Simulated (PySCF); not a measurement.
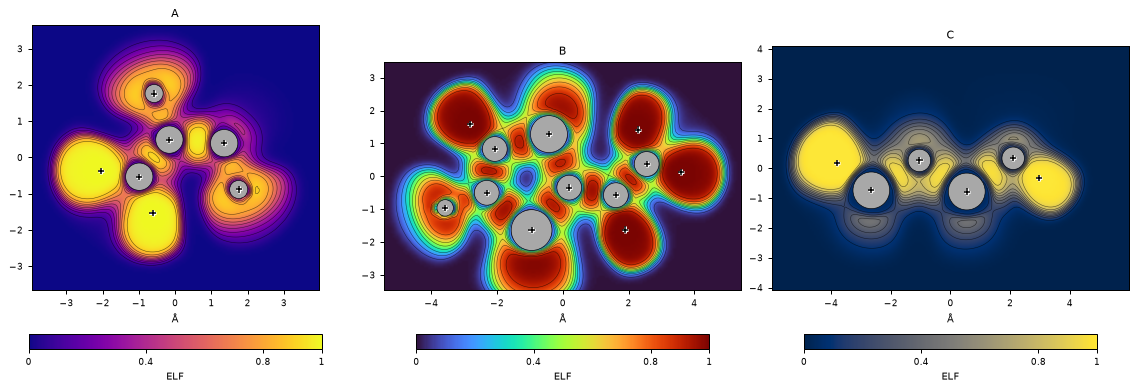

The electron localisation function of 3 systems, each on a plane through atoms (crosses mark nuclei in the plane; grey discs cover the cores).

The calculation used PBE0/def2-SVPD, SCF density, gas phase (PySCF).

System 1: C$_{3}$H$_{2}$F$_{4}$ (SMILES C=C(F)C(F)(F)F), the plane of atoms C2, C1 and H8. Geometry: GFN2-xTB.

```tsv
atom	x (Å)	y (Å)	z (Å)
C	1.1935	-0.4123	-0.6861
C	0.4282	0.3565	0.0616
F	0.8666	1.5002	0.6062
C	-1.0189	0.0786	0.4128
F	-1.8384	1.0471	-0.0125
F	-1.2056	-0.0399	1.7327
F	-1.4400	-1.0633	-0.1454
H	2.2139	-0.1377	-0.8848
H	0.8142	-1.3231	-1.1098
```

System 2: C$_{5}$H$_{4}$FPS (SMILES C=Cc1pc(F)cs1), the molecular plane. Geometry: GFN2-xTB.

```yaml
atoms:
  - { symbol: C, position_ang: [-2.4767, 0.5309, 0.4732] }
  - { symbol: C, position_ang: [-1.6630, -0.0392, -0.4131] }
  - { symbol: C, position_ang: [-0.2335, -0.1318, -0.2934] }
  - { symbol: P, position_ang: [0.7472, -0.8920, -1.4941] }
  - { symbol: C, position_ang: [2.2271, -0.5580, -0.5769] }
  - { symbol: F, position_ang: [3.4237, -0.9485, -1.0531] }
  - { symbol: C, position_ang: [2.1420, 0.0948, 0.6075] }
  - { symbol: S, position_ang: [0.5667, 0.5358, 1.0995] }
  - { symbol: H, position_ang: [-2.1005, 0.9797, 1.3782] }
  - { symbol: H, position_ang: [-3.5406, 0.5652, 0.3214] }
  - { symbol: H, position_ang: [-2.0642, -0.4839, -1.3155] }
  - { symbol: H, position_ang: [2.9729, 0.3464, 1.2405] }
```

System 3: C$_{4}$H$_{14}$Si$_{2}$ (SMILES CC(C)[SiH2]C[SiH3]), the plane of atoms Si4, C2 and H10. Geometry: GFN2-xTB.

```xyz
20

C    -1.8644   -1.3749   -0.0765
C    -1.5766    0.0338    0.4363
C    -1.9663    1.0632   -0.6214
Si    0.2436    0.2344    0.9936
C     1.4382   -0.0427   -0.4564
Si    3.2760    0.1294   -0.0191
H    -2.9192   -1.4875   -0.3269
H    -1.2840   -1.5815   -0.9737
H    -1.6109   -2.1206    0.6740
H    -2.2123    0.2030    1.3123
H    -1.7875    2.0747   -0.2628
H    -1.3872    0.9153   -1.5309
H    -3.0216    0.9734   -0.8784
H     0.5087   -0.7453    2.0569
H     0.4130    1.5918    1.5315
H     1.2717   -1.0366   -0.8727
H     1.2028    0.6622   -1.2542
H     3.5446    1.4787    0.4802
H     3.6383   -0.8529    1.0036
H     4.0881   -0.1072   -1.2188
```

Q: Which map belongs to which system?

A: Panel A is system 1, C$_{3}$H$_{2}$F$_{4}$: the plane holds C, F and H. C–C (1.32 Å): the ELF peaks at about 0.90 between the atoms; a multiple bond. Panel B is system 2, C$_{5}$H$_{4}$FPS: the plane holds C, P, F, S and H. C–C (1.33 Å): the ELF peaks at about 0.95 between the atoms; a multiple bond. Panel C is system 3, C$_{4}$H$_{14}$Si$_{2}$: the plane holds C, Si and H. C–Si (1.90 Å): the ELF peaks at about 0.95 between the atoms; a shared electron pair.

Timing: 3 timed runs behind this (TDDFT PBE0/def2-SVPD; inputs of 9 to 20 atoms) took 24 to 62 s of wall time each, on one thread of Arm Neoverse V1. The hosts were shared, so the times are rough.
